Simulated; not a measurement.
## Ligand exchange: C3H9MgN + C4H10O → C3H8MgO + C4H11N

Species: C3H9MgN `C[CH](C)[Mg][NH2]`, singlet; C4H10O (1-butanol) `CCCCO`, singlet; C3H8MgO `C[CH](C)[Mg][OH]`, singlet; C4H11N (butylamine) `CCCCN`, singlet. The partners trade NH2 for OH: Mg–NH2 and C–OH bonds give way to Mg–OH and C–NH2.

Shapes, held fixed at every level: PBE0-D4/def2-TZVP. Flexible molecules stand in one conformer, not always the lowest. Programs: an electronic-structure code. Electronic energies: no zero-point or thermal term.

| level | kind | ΔE (kJ/mol) | less CCSD(T)/def2-TZVPP |
| --- | --- | --- | --- |
| HF/def2-TZVPP | Hartree–Fock | -70.4 | +2.7 |
| r2SCAN-D4/def2-TZVPP | meta-GGA | -73.0 | +0.1 |
| wB97M-V/def2-TZVPP | range-separated hybrid | -74.3 | -1.2 |
| wB97X-V/def2-TZVPP | range-separated hybrid | -74.3 | -1.2 |
| B2PLYP/def2-TZVPP | double hybrid | -73.4 | -0.3 |
| CCSD/def2-TZVPP | coupled cluster or CI | -73.6 | -0.5 |
| CCSD(T)/def2-TZVPP | coupled cluster or CI | -73.1 | 0.0 |

The highest level, CCSD(T)/def2-TZVPP, gives ΔE = -73.1 kJ/mol; the levels span -74.3 to -70.4. The column of differences is taken from that level and isn't an error. No measured value is set beside it here. Outer-core shells of Mg are correlated in most correlated rows, in sets that cover them unevenly.

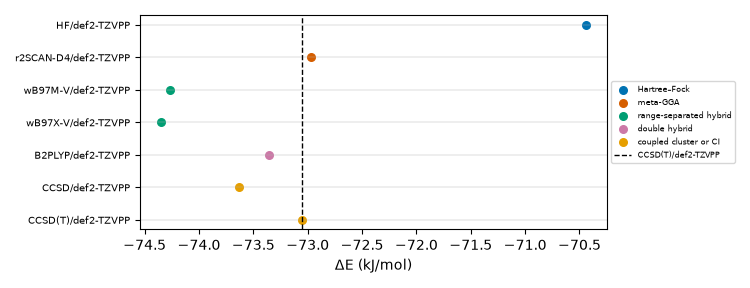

The values of the table, level by level.

Time and hardware: 22 timed runs behind this (inputs of 13 to 16 atoms) took 2 s to 16 min of wall time each (median 7 s), on 4 threads of various AMD EPYC, Arm Neoverse and Intel Xeon processors (where recorded). Among them: r2SCAN-D4/def2-TZVPP single point (4 runs), 2 to 6 s each; CCSD(T)/def2-TZVPP single point (4 runs), 1.9 to 16 min each. This isn't a like-for-like benchmark. Some hosts were shared, so the times are rough. The program was a development build.
